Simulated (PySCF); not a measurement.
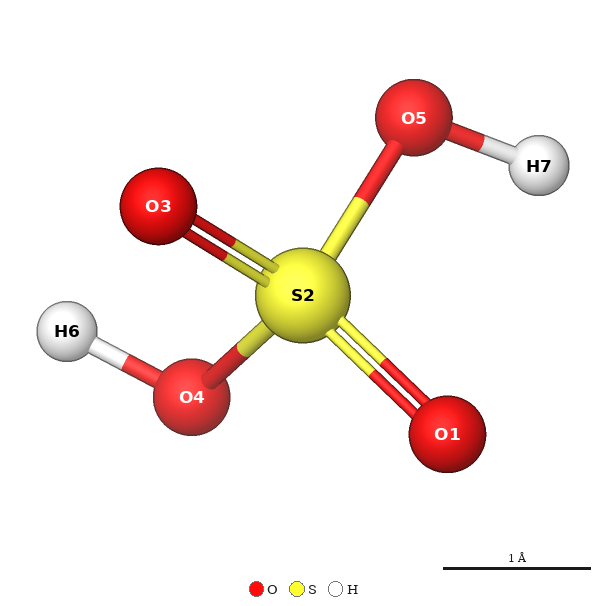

The view is orthographic, and the bar gives the scale. The geometry was computed by an optimisation with PBE0-D3(BJ)/def2-SVP. No frequency run is at hand to confirm it as a minimum.

Give an XYZ file in the frame of the picture: x to the right, y up, z towards the viewer, origin at the mean of the atomic positions.

```xyz
7
H2O4S
O    0.99  -1.07   0.88
S    0.00  -0.12   0.44
O   -0.99   0.49   1.29
O   -0.76  -0.81  -0.79
O    0.76   1.10  -0.29
H   -1.61  -0.36  -0.91
H    1.61   0.77  -0.61
```

Cost: the PBE0-D3(BJ)/def2-SVP geometry optimisation behind this (7 atoms in its input) took 19 s of wall time on one thread of Arm Neoverse V1, with a peak memory of 0.35 GiB. The host was shared with other jobs, which can slow a run.
